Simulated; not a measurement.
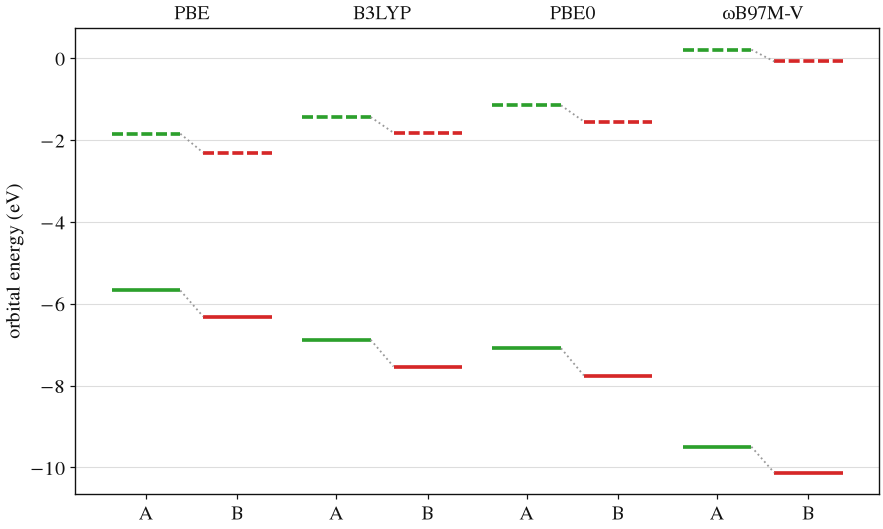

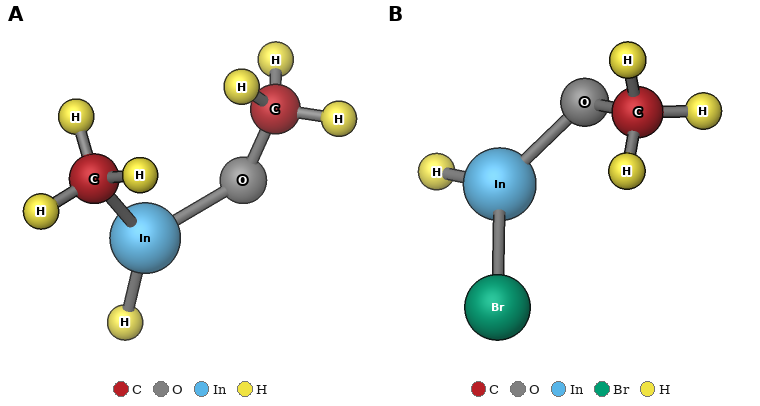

One change: A, C₂H₇InO (SMILES C[O][InH][CH3]), becomes B, CH₄BrInO (SMILES C[O][InH][Br]). CH₃ on In is replaced by Br. HOMO (solid) and LUMO (dashed) computed in def2-TZVPP at PBE0-D4/def2-TZVP geometries, both minima by their frequencies, gas phase. Empty levels above zero depend strongly on the basis.

### What does the change do to HOMO and LUMO?

PBE: the HOMO falls by 0.64 eV, the LUMO falls by 0.46 eV, and the separation goes from 3.83 to 4.00 eV. B3LYP: the HOMO falls by 0.65 eV, the LUMO falls by 0.38 eV, and the separation goes from 5.44 to 5.71 eV. PBE0: the HOMO falls by 0.67 eV, the LUMO falls by 0.39 eV, and the separation goes from 5.93 to 6.21 eV. ωB97M-V: the HOMO falls by 0.63 eV, the LUMO falls by 0.29 eV, and the separation goes from 9.70 to 10.05 eV.

### Do the functionals agree on the effect?

They agree on the direction for both levels; the HOMO shift lies between −0.67 and −0.63 eV and the LUMO shift between −0.46 and −0.29 eV, while the separations themselves differ by up to 6.0 eV between functionals.

Note: core potentials past krypton; spin-orbit coupling is left out, and with In it can shift these values; one conformer of each flexible molecule.
